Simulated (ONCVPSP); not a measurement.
# Pseudopotential generation for O: ONCV, LDA (Perdew-Wang 92)

Aim: build the potential from the settings below, then test how well it stands in for the atom: other configurations, scattering, ghost states and the plane-wave cutoff that it needs.

The numbers are computed with ONCVPSP 4.0.1.1 (patched build) (LDA (Perdew-Wang 92), scalar-relativistic, spin-unpolarised reference atom).

## (1) The design

The settings as typed:

* element: oxygen (O, Z = 8)
* type: optimised norm-conserving Vanderbilt (ONCV)
* frozen core: [He]
* valence charge: 6
* reference configuration: 2s2 2p4
* partial waves: 2s: rc 0.80 bohr, ncon 4, nbas 7, qcut 6.3 1/bohr, 2 projectors, debl 3.9 Ha; 2p: rc 1.20 bohr, ncon 5, nbas 9, qcut 11 1/bohr, 2 projectors, debl 3.3 Ha; d scattering state at 0.02 Ha: rc 1.20 bohr, ncon 4, nbas 8, qcut 9.4 1/bohr, 1 projector
* local potential: polynomial inside 0.60 bohr (lpopt 5, dvloc0 3 Ha)
* core correction: not asked for

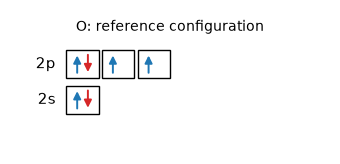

The outer shells as boxes. The arrows follow Hund's rule for the drawing; the calculation itself is spin-unpolarised.

An earlier all-electron run gives the scale for the radii.

All-electron outer shells of the reference configuration (LDA (PZ), scalar-relativistic, ld1.x):

```tsv
shell	level (eV)	outermost node (bohr)	outermost maximum (bohr)
1s	-510.89	–	0.13
2s	-23.75	0.28	0.88
2p	-9.20	–	0.82
```

## (2) Generating the potential

File O.dat:

```
# ATOM AND REFERENCE CONFIGURATION
# atsym  z   nc   nv     iexc    psfile
  O 8.00    1    2  -001012      upf
#
#   n    l    f
    1    0    2.00
    2    0    2.00
    2    1    4.00
#
# PSEUDOPOTENTIAL AND OPTIMIZATION
# lmax
    2
#
#   l,   rc,      ep,       ncon, nbas, qcut
    0    0.80    0.00    4    7    6.30
    1    1.20    0.00    5    9   11.00
    2    1.20    0.02    4    8    9.40
#
# LOCAL POTENTIAL
# lloc, lpopt,  rc(5),   dvloc0
    4    5    0.60    3.00
#
# VANDERBILT-KLEINMAN-BYLANDER PROJECTORs
# l, nproj, debl
    0    2    3.90
    1    2    3.30
    2    1    1.80
#
# MODEL CORE CHARGE
# icmod, fcfact, rcfact
    0    0.00    0.00
#
# LOG DERIVATIVE ANALYSIS
# epsh1, epsh2, depsh
   -2.00    5.00    0.02
#
# OUTPUT GRID
# rlmax, drl
    6.00    0.01
#
# TEST CONFIGURATIONS
# ncnf
    4
# nvcnf
#   n    l    f
    2
    2    0    2.00
    2    1    3.00
#
    2
    2    0    2.00
    2    1    2.00
#
    2
    2    0    2.00
    2    1    1.00
#
    2
    2    0    0.00
    2    1    6.00
#
```

On the command line:

```console
oncvpsp.x < O.dat > O.out
```

What the program wrote to O.out (without the consistency checks and plot data):

```text
ONCVPSP  (Optimized Norm-Conservinng Vanderbilt PSeudopotential)
scalar-relativistic version 4.0.1.1, modified

#   n    l    f        energy (Ha)
    1    0    2.00    -1.8774045E+01
    2    0    2.00    -8.7292515E-01
    2    1    4.00    -3.3800406E-01

Reference configufation results
  iterations    24
  all-electron total energy (Ha)   -7.45263262D+01

Begin loop to  construct optimized pseudo wave functions
and semi-local pseudopoentials for all angular momenta

   Wellstate for l =  0  n =  4
     eigenvalue =   3.0271
     asymptotic potential =   3.5271
     half-point radius =  2.6239

Calculating optimized projector #   1

 for l=   0

    Fraction of norm inside rc  0.273480
    Optimizing pswf for qcut=   6.31 a_B^-1,  ecut=  19.88 Ha
    Residual kinetic energy error=  2.29D-02 Ha

    Energy error per electron        Cutoff
         Ha          eV             Ha
         0.01000     0.27211       27.05
         0.00100     0.02721      148.33
         0.00010     0.00272      186.58
         0.00001     0.00027      229.21

Calculating optimized projector #   2

 for l=   0

    Fraction of norm inside rc  0.056284
    Optimizing pswf for qcut=   6.31 a_B^-1,  ecut=  19.88 Ha
    Residual kinetic energy error=  1.32D-02 Ha

    Energy error per electron        Cutoff
         Ha          eV             Ha
         0.01000     0.27211       21.60
         0.00100     0.02721       69.19
         0.00010     0.00272      237.70
         0.00001     0.00027      284.03

   Wellstate for l =  1  n =  4
     eigenvalue =   2.9620
     asymptotic potential =   3.4620
     half-point radius =  2.7845

Calculating optimized projector #   1

 for l=   1

    Fraction of norm inside rc  0.560982
    Optimizing pswf for qcut=  11.00 a_B^-1,  ecut=  60.50 Ha
    Residual kinetic energy error=  1.15D-05 Ha

    Energy error per electron        Cutoff
         Ha          eV             Ha
         0.01000     0.27211       33.69
         0.00100     0.02721       44.68
         0.00010     0.00272       53.05
         0.00001     0.00027       62.47

Calculating optimized projector #   2

 for l=   1

    Fraction of norm inside rc  0.089740
    Optimizing pswf for qcut=  11.00 a_B^-1,  ecut=  60.50 Ha
    Residual kinetic energy error=  4.49D-05 Ha

    Energy error per electron        Cutoff
         Ha          eV             Ha
         0.01000     0.27211       35.29
         0.00100     0.02721       47.44
         0.00010     0.00272       57.13
         0.00001     0.00027       95.00

   Wellstate for l =  2  n =  3
     eigenvalue =   0.0200
     asymptotic potential =   0.5200
     half-point radius = 88.8990

Calculating optimized projector #   1

 for l=   2

    Fraction of norm inside rc  0.000000
    Optimizing pswf for qcut=   9.40 a_B^-1,  ecut=  44.21 Ha
    Residual kinetic energy error=  4.94D-04 Ha

    Energy error per electron        Cutoff
         Ha          eV             Ha
         0.01000     0.27211        0.00
         0.00100     0.02721        0.09

Construct Vanderbilt / Kleinmman-Bylander projectors

B matrix Hermiticity error, ll=   0
   1   2   -2.2417E-04

  Orthonormal projector coefficients  2.2538E+01  7.4958E+00

B matrix Hermiticity error, ll=   1
   1   2   -1.5873E-04

  Orthonormal projector coefficients -4.2188E+00 -1.1064E+00

Pseudoatom total energy  -15.725263

Diagnostic tests using Vanderbilt-Kleinman-Bylander pseudopotentials
  1 or more projectors used as specified by nproj input data

   l    rcore       rmatch      e in        delta e   norm test  slope test

   0   0.8037126   0.8281151  -0.8729252  -0.0000172   1.0000510   0.9999540
   0   0.8037126   0.8281151   3.0270748   0.0000392   1.0002838   1.0002838

   1   1.2071562   1.2438081  -0.3380041  -0.0000055   1.0000348   1.0000486
   1   1.2071562   1.2438081   2.9619959   0.0000305   1.0001603   1.0001603

   2   1.2071562   1.2438081   0.0200000   0.0000179   1.0000011   1.0000011

 Testing for bound ghosts
   n   l    E NL Schr. Eq   E Basis Diag.   E Cutoff

   1   0       -0.872942       -0.786536    288.47

   2   1       -0.338010       -0.322604    270.54

 Testing for highly-localized positive-energy ghosts
       l    <radius>/rc     E Basis Diag.   E Cutoff

Test configuration 0

   n   l     f        eae           eps        diff
   1   0  2.0000  -18.77404474
   2   0  2.0000   -0.87292515   -0.87294237   -1.72D-05
   2   1  4.0000   -0.33800406   -0.33800957   -5.51D-06

    Total energies and differences
      AE_ref= -7.45263262D+01  AE_tst= -7.45263262D+01  dif=  0.00D+00
      PS_ref= -1.57252632D+01  PS_tst= -1.57252632D+01  dif=  1.78D-14
      PSP excitation error= -1.78D-14

Test configuration 1

   n   l     f        eae           eps        diff
   1   0  2.0000  -19.46682094
   2   0  2.0000   -1.44792827   -1.44805176   -1.23D-04
   2   1  3.0000   -0.90366975   -0.90284013    8.30D-04

    Total energies and differences
      AE_ref= -7.45263262D+01  AE_tst= -7.39168521D+01  dif=  6.09D-01
      PS_ref= -1.57252632D+01  PS_tst= -1.51160388D+01  dif=  6.09D-01
      PSP excitation error=  2.50D-04

Test configuration 2

   n   l     f        eae           eps        diff
   1   0  2.0000  -20.35414580
   2   0  2.0000   -2.13229951   -2.13120662    1.09D-03
   2   1  2.0000   -1.59331328   -1.58880909    4.50D-03

    Total energies and differences
      AE_ref= -7.45263262D+01  AE_tst= -7.26779270D+01  dif=  1.85D+00
      PS_ref= -1.57252632D+01  PS_tst= -1.38793770D+01  dif=  1.85D+00
      PSP excitation error=  2.51D-03

Test configuration 3

   n   l     f        eae           eps        diff
   1   0  2.0000  -21.42043782
   2   0  2.0000   -2.90719435   -2.90118943    6.00D-03
   2   1  1.0000   -2.39037665   -2.37555883    1.48D-02

    Total energies and differences
      AE_ref= -7.45263262D+01  AE_tst= -7.06945413D+01  dif=  3.83D+00
      PS_ref= -1.57252632D+01  PS_tst= -1.19048089D+01  dif=  3.82D+00
      PSP excitation error=  1.13D-02

Test configuration 4

   n   l     f        eae           eps        diff
   1   0  2.0000  -18.81777368
   2   1  6.0000   -0.36650064   -0.36693615   -4.36D-04

    Total energies and differences
      AE_ref= -7.45263262D+01  AE_tst= -7.34521217D+01  dif=  1.07D+00
      PS_ref= -1.57252632D+01  PS_tst= -1.46536304D+01  dif=  1.07D+00
      PSP excitation error=  2.57D-03
```

Run time: 4 s. Hardware: 1 thread of Neoverse-N1, shared host.

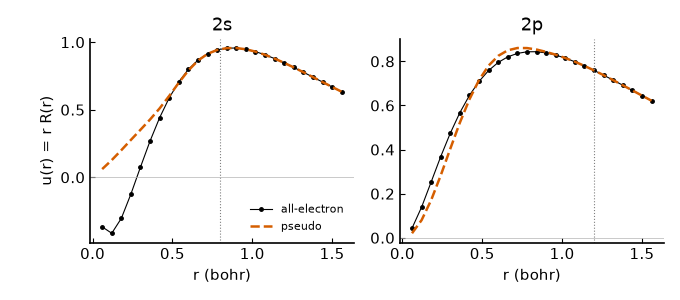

All-electron and pseudo partial waves (2s, 2p), with the matching radii dotted. The curves join 26 sampled radii.

## (3) Transferability, from the output's test configurations

The tests as a table, with energies relative to 2s2 2p4.

| valence configuration | charge | ΔE all-electron (eV) | error AE − PS (meV) |
| --- | --- | --- | --- |
| 2s2 2p3 | +1 | 16.585 | +6.8 |
| 2s2 2p2 | +2 | 50.297 | +68 |
| 2s2 2p1 | +3 | 104.267 | +307 |
| 2s0 2p6 | 0 | 29.231 | +70 |

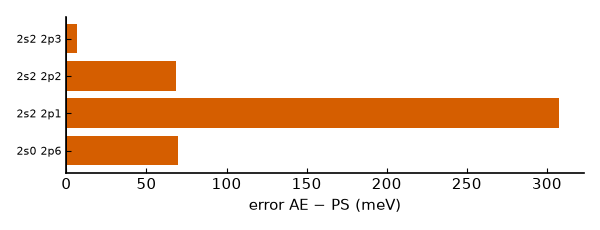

Error of the potential in each test configuration.

## (4) Does it scatter like the atom?

Taken from the files of the generation run. The phase is arctan(r·R′/R) of the radial function R, unwrapped, with energies in Ha. A pole is an energy at which the radial function vanishes at the test radius. The pseudo phase is shifted by a multiple of π to meet the all-electron one at the reference energy. Levels narrower than the energy grid can be missing from the poles. The last column is the largest difference on the grid between −0.5 and +0.5 Ha.

```tsv
channel	radius (bohr)	reference (Ha)	poles AE	poles PS	window around the reference with phases within 0.05 rad (Ha)	largest difference near zero (rad)
s	0.81	-0.87	none	none	the whole range	0.000
p	1.22	-0.34	1.27	1.27	the whole range	0.000
d	1.22	0.02	none	none	the whole range	0.000
```

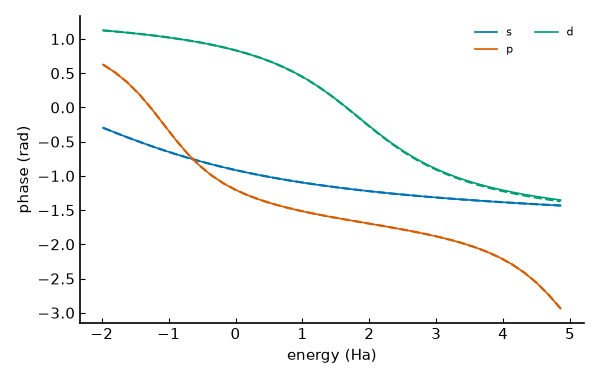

All-electron (solid) and pseudo (dashed) phases against energy.

## (5) Plane-wave cutoff and ghosts

Read off the output, the cutoffs (Ha) at which the residual kinetic energy of the hardest occupied pseudo-wave falls to 1 and 0.1 mHa per electron: 148 Ha and 187 Ha.

The program's own ghost test: no bound ghost flagged; no localised positive-energy state flagged.

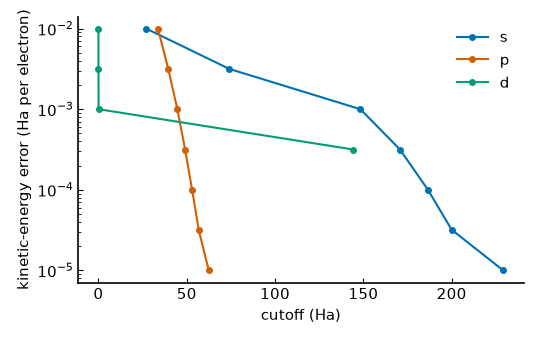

Convergence profile of the first projector's wave in each channel.

## (6) Outcome

| quantity | value |
| --- | --- |
| cutoffs for 1 and 0.1 mHa per electron, occupied waves | 148 Ha and 187 Ha |
| bound ghosts | none found |
| GHOST(+) flags | none at low energy |
| largest test error (AE − PS) | +307 meV, for 2s2 2p1 |
| largest phase difference near zero energy, channels read | 0.000 rad |

The worst unpolarised test, 2s2 2p1, is off by 307 meV on 104.3 eV; by total energies transferability rates as fair for so large an energy. That test lies far up in energy; among those under 40 eV, nearer to bonding, the largest error is 70 meV. By its cutoff, 148 Ha for the looser tolerance, it is very hard. At the looser tolerance the 2s wave is the slowest; 2p needs 45 Ha. No bound ghost shows below the valence levels. Near zero energy the phases of the channels with partial waves agree within 0.001 rad. These are tests on the free atom; a crystal test is still owed.
